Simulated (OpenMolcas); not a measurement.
# A workflow on NH2 (SMILES [NH2])

Wanted: a series of 9 runs (ROHF/pcseg-0, CASSCF(7,6)/pcseg-0, CASPT2(7,6)/pcseg-0, CASPT2[IPEA 0](7,6)/pcseg-0, SC-NEVPT2(7,6)/pcseg-0, PC-NEVPT2(7,6)/pcseg-0, MC-PDFT[tPBE](7,6)/pcseg-0, MRCI(7,6)/pcseg-0, and more) of NH2. 

The calculation is run with OpenMolcas 26.06.

1 further run of the same task is left out (set aside as unsound or not needed).

## 1. Starting point

NH2 has 3 atoms, charge 0, and is taken as a doublet. As SMILES, `[NH2]`. The N1–H2 distance was set to 1.268 Å, away from the relaxed value.

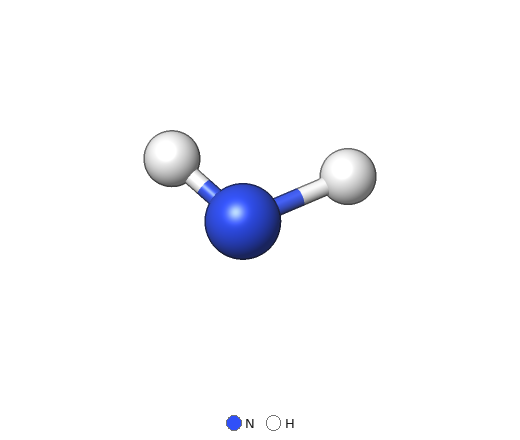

Viewed from a chosen angle; nitrogen blue, hydrogen white.

## 2. A single-point energy at ROHF/pcseg-0 (run 1)

step1.inp

```
* H2N Hartree-Fock
&GATEWAY
BasLib = $CurrDir
Coord
3
bohr
N      0.65211425    -0.81797929     0.27514790
H      0.29400359     1.55006675     0.33030523
H     -0.80286148    -1.67937315    -0.62749868
Basis = pcseg-0
Group = NoSym
&SEWARD
&SCF
UHF
Spin = 2
PrOrbitals = 1 1
&RASSCF
FileOrb = $Project.UnaOrb
Spin = 2
Nactel = 1 0 0
Inactive = 4
Ras2 = 1
OutOrbitals = Canonical
OrbListing = Nothing
```

The basis set pcseg-0 is read from a file made from the Basis Set Exchange's data (not shown).

Command:

```
$ export MOLCAS_MEM=1860
$ pymolcas step1.inp > step1.log
```

The log of the run:

```text
--- Start Module: gateway ---
[...]
--- Stop Module: gateway /rc=_RC_ALL_IS_WELL_ ---
[...]
      Basis functions           13
[...]
--- Start Module: scf ---
[...]
       Convergence after  13 Iterations
[...]
::    Total SCF energy                                -55.3633394702
[...]
      Total spin, S                                     0.5117502770
[...]
--- Stop Module: scf /rc=_RC_ALL_IS_WELL_ ---
--- Start Module: rasscf ---
[...]
      Number of active orbitals                  1
[...]
      Spin quantum number                      0.5
[...]
      Active orbitals                            1
[...]
      Number of CSFs                             1
[...]
      Number of root(s) required                 1
[...]
      Convergence after  6 iterations
[...]
      printout of CI-coefficients larger than  0.05 for root  1
      energy=     -55.360537
      conf/sym  1     Coeff  Weight
             1  u   1.00000 1.00000
      Natural orbitals and occupation numbers for root  1
      sym 1:   1.000000
      ************************************************************************************************************************
      *                                                    Final results                                                     *
[...]
::    RASSCF root number  1 Total energy:    -55.36053704
[...]
      Total electronic charge=    9.000000
      Total            charge=   -0.000000
[...]
      Dipole Moment (debye):
      Origin of the operator (angstrom)=    0.2847   -0.3827    0.1174
                   X= -1.8321E+00               Y=  9.4501E-01               Z= -9.1845E-01           Total=  2.2568E+00
      Quadrupole Moment (debye*angstrom):
[...]
--- Stop Module: rasscf /rc=_RC_ALL_IS_WELL_ ---
[...]
```

Wall time 2.9 s (1 thread of Intel Xeon Platinum 8259CL at 2.50GHz (Skylake/Cascade Lake), shared host); peak memory 0.37 GiB.

## 3. The energy at CASSCF(7,6)/pcseg-0 (run 2)

step2.input

```
&GATEWAY
 BasLib=$CurrDir
 Coord
 3
 bohr
 N      0.65211425    -0.81797929     0.27514790
 H      0.29400359     1.55006675     0.33030523
 H     -0.80286148    -1.67937315    -0.62749868
 Basis=pcseg-0
 Group=NoSym

&SEWARD

&RASSCF
 FileOrb=$CurrDir/step1.RasOrb
 Spin=2
 Nactel=7 0 0
 Inactive=1
 Ras2=6
 OrbListing=Nothing
 OrbAppear=Compact
```

The basis set pcseg-0 is read from a file made from the Basis Set Exchange's data (not shown).

Command:

```
$ export MOLCAS_MEM=1860
$ pymolcas step2.input > step2.log
```

The log of the run:

```text
--- Start Module: gateway ---
[...]
--- Stop Module: gateway /rc=_RC_ALL_IS_WELL_ ---
--- Start Module: seward ---
[...]
      Basis functions           13
--- Stop Module: seward /rc=_RC_ALL_IS_WELL_ ---
[...]
--- Start Module: rasscf ---
[...]
      Number of active orbitals                  6
[...]
      Spin quantum number                      0.5
[...]
      Active orbitals                            6
[...]
      Number of CSFs                           210
[...]
      Number of root(s) required                 1
[...]
      Convergence after 11 iterations
[...]
      printout of CI-coefficients larger than  0.05 for root  1
      energy=     -55.419781
      conf/sym  111111     Coeff  Weight
             1  222u00  -0.97895 0.95835
            14  2u2du0   0.05169 0.00267
            37  220u02  -0.09351 0.00874
            56  202u20  -0.14988 0.02246
      Natural orbitals and occupation numbers for root  1
      sym 1:   1.996812   1.947741   1.977125   1.000000   0.054041   0.024281
      ************************************************************************************************************************
      *                                                    Final results                                                     *
[...]
::    RASSCF root number  1 Total energy:    -55.41978131
[...]
      Total electronic charge=    9.000000
      Total            charge=   -0.000000
[...]
      Dipole Moment (debye):
      Origin of the operator (angstrom)=    0.2847   -0.3827    0.1174
                   X= -1.7518E+00               Y=  8.1274E-01               Z= -8.8798E-01           Total=  2.1256E+00
      Quadrupole Moment (debye*angstrom):
[...]
--- Stop Module: rasscf /rc=_RC_ALL_IS_WELL_ ---
[...]
```

Run time: 2.8 s. Hardware: 1 thread of Intel Xeon Platinum 8259CL at 2.50GHz (Skylake/Cascade Lake), shared host; peak memory 0.37 GiB.

Runs 3 to 7 aren't shown in full; the table further down has their settings and results.

## 4. A single-point energy at MRCI(7,6)/pcseg-0 (run 8)

step8.inp

```
>>> EXPORT MOLCAS_PRINT=2
&gateway
baslib = $CurrDir
coord
3
bohr
N      0.65211425    -0.81797929     0.27514790
H      0.29400359     1.55006675     0.33030523
H     -0.80286148    -1.67937315    -0.62749868
basis = pcseg-0
group = NoSym
&seward
&rasscf
fileorb = $CurrDir/step2.RasOrb
spin = 2
nactel = 7 0 0
inactive = 1
ras2 = 6
orblisting = Nothing
orbappear = Compact
&motra
lumorb
frozen = 1
&guga
electrons = 7
spin = 2
inactive = 0
active = 6
ciall = 1
&mrci
sdci
```

The basis set pcseg-0 is read from a file made from the Basis Set Exchange's data (not shown).

Command:

```
$ export MOLCAS_MEM=1860
$ pymolcas step8.inp > step8.log
```

The log of the run:

```text
[...]
      Basis functions           13
[...]
      Number of active orbitals                  6
[...]
      Spin quantum number                      0.5
[...]
      Active orbitals                            6
[...]
      Number of CSFs                           210
[...]
      Number of root(s) required                 1
[...]
      Convergence after  5 iterations
[...]
      printout of CI-coefficients larger than  0.05 for root  1
      energy=     -55.419781
      conf/sym  111111     Coeff  Weight
             1  222u00  -0.97896 0.95836
            14  2u2du0   0.05168 0.00267
            37  220u02  -0.09351 0.00874
            56  202u20  -0.14987 0.02246
      Natural orbitals and occupation numbers for root  1
      sym 1:   1.996812   1.947745   1.977128   1.000000   0.054037   0.024278
      ************************************************************************************************************************
      *                                                    Final results                                                     *
[...]
::    RASSCF root number  1 Total energy:    -55.41978131
[...]
      Dipole Moment (debye):
      Origin of the operator (angstrom)=    0.2847   -0.3827    0.1174
                   X= -1.7520E+00               Y=  8.1279E-01               Z= -8.8803E-01           Total=  2.1257E+00
      Quadrupole Moment (debye*angstrom):
[...]
       (But an ACPF correction will be computed)
       USE THE DEFAULT ACPF G-VALUE GFAC=  0.28571428571428570
[...]
                      CI ENERGY:   -55.47194496
[...]
                ACPF CORRECTION:    -0.00069695
[...]
      Total electronic charge=    9.000000
      Total            charge=   -0.000000
[...]
     ACPF CORRECTION:     -0.00069695
[...]
  CI State   1     Total energy:    -55.47194496     QDav:     -0.00098097     QACPF:     -0.00069695
[...]
```

Run time: 3.3 s. Hardware: 1 thread of Intel Xeon Platinum 8259CL at 2.50GHz (Skylake/Cascade Lake), shared host; peak memory 0.37 GiB.

## 5. The energy at MRACPF(7,6)/pcseg-0 (run 9)

step9.input

```
&GATEWAY
  BasLib = $CurrDir
  Coord
  3
  bohr
  N      0.65211425    -0.81797929     0.27514790
  H      0.29400359     1.55006675     0.33030523
  H     -0.80286148    -1.67937315    -0.62749868
  Basis = pcseg-0
  Group = NoSym

&SEWARD

&RASSCF
  FileOrb = $CurrDir/step2.RasOrb
  Spin = 2
  Nactel = 7 0 0
  Inactive = 1
  Ras2 = 6
  OrbListing = Nothing
  OrbAppear = Compact

&MOTRA
  LumOrb
  Frozen = 1

&GUGA
  Electrons = 7
  Spin = 2
  Inactive = 0
  Active = 6
  CIAll = 1

&MRCI
  ACPF
```

The basis set pcseg-0 is read from a file made from the Basis Set Exchange's data (not shown).

Command:

```
$ export MOLCAS_MEM=1860
$ pymolcas step9.input > step9.log
```

The log of the run:

```text
--- Start Module: gateway ---
[...]
--- Stop Module: gateway /rc=_RC_ALL_IS_WELL_ ---
[...]
      Basis functions           13
[...]
      Number of active orbitals                  6
[...]
      Spin quantum number                      0.5
[...]
      Active orbitals                            6
[...]
      Number of CSFs                           210
[...]
      Number of root(s) required                 1
[...]
      Convergence after  5 iterations
[...]
      printout of CI-coefficients larger than  0.05 for root  1
      energy=     -55.419781
      conf/sym  111111     Coeff  Weight
             1  222u00  -0.97896 0.95836
            14  2u2du0   0.05168 0.00267
            37  220u02  -0.09351 0.00874
            56  202u20  -0.14987 0.02246
      Natural orbitals and occupation numbers for root  1
      sym 1:   1.996812   1.947745   1.977128   1.000000   0.054037   0.024278
      ************************************************************************************************************************
      *                                                    Final results                                                     *
[...]
::    RASSCF root number  1 Total energy:    -55.41978131
[...]
      Dipole Moment (debye):
      Origin of the operator (angstrom)=    0.2847   -0.3827    0.1174
                   X= -1.7520E+00               Y=  8.1279E-01               Z= -8.8803E-01           Total=  2.1257E+00
      Quadrupole Moment (debye*angstrom):
[...]
       USE THE DEFAULT ACPF G-VALUE GFAC=  0.28571428571428570
[...]
    MR ACPF CALCULATION.
[...]
            REFERENCE CI ENERGY:   -55.41978131
[...]
        ACPF CORRELATION ENERGY:    -0.05287154
                    ACPF ENERGY:   -55.47265285
[...]
      Total electronic charge=    9.000000
      Total            charge=    0.000000
[...]
  ACPF State   1     Total energy:    -55.47265285
[...]
```

Run time: 3.3 s. Hardware: 1 thread of Intel Xeon Platinum 8259CL at 2.50GHz (Skylake/Cascade Lake), shared host; peak memory 0.37 GiB.

## 6. The series

```
run                        level   active rule  inactive  energy (Eh)  dipole moment (D) of the reference  wall time
  1                 ROHF/pcseg-0             –         –   -55.360537                                2.26      2.9 s
  2          CASSCF(7,6)/pcseg-0  full valence         1   -55.419781                                2.13      2.8 s
  3          CASPT2(7,6)/pcseg-0  full valence         1   -55.465879                                2.13      2.6 s
  4  CASPT2[IPEA 0](7,6)/pcseg-0  full valence         1   -55.466688                                2.13      2.9 s
  5       SC-NEVPT2(7,6)/pcseg-0  full valence         1   -55.463275                                2.13      2.6 s
  6       PC-NEVPT2(7,6)/pcseg-0  full valence         1   -55.464322                                2.13      2.9 s
  7   MC-PDFT[tPBE](7,6)/pcseg-0  full valence         1   -55.611538                                2.13      2.7 s
  8            MRCI(7,6)/pcseg-0  full valence         1   -55.471945                                2.13      3.3 s
  9          MRACPF(7,6)/pcseg-0  full valence         1   -55.472653                                2.13      3.3 s
```

## 7. Outcome

| quantity | value |
| --- | --- |
| run 9, MRACPF(7,6)/pcseg-0: total energy | -55.47265 Eh |
| run 9, MRACPF(7,6)/pcseg-0: dipole moment (CASSCF density) | 2.13 D |

In words: Below the ROHF energy at the same shape and in the same basis (pcseg-0): CASSCF(7,6) -59.2 mEh; CASPT2(7,6) -105.3 mEh; CASPT2[IPEA 0](7,6) -106.2 mEh; SC-NEVPT2(7,6) -102.7 mEh; PC-NEVPT2(7,6) -103.8 mEh; MRCI(7,6) -111.4 mEh. Active-space methods hold only the correlation inside their space unless a perturbation or CI step follows. All runs together took 26 s, the longest 3.3 s.
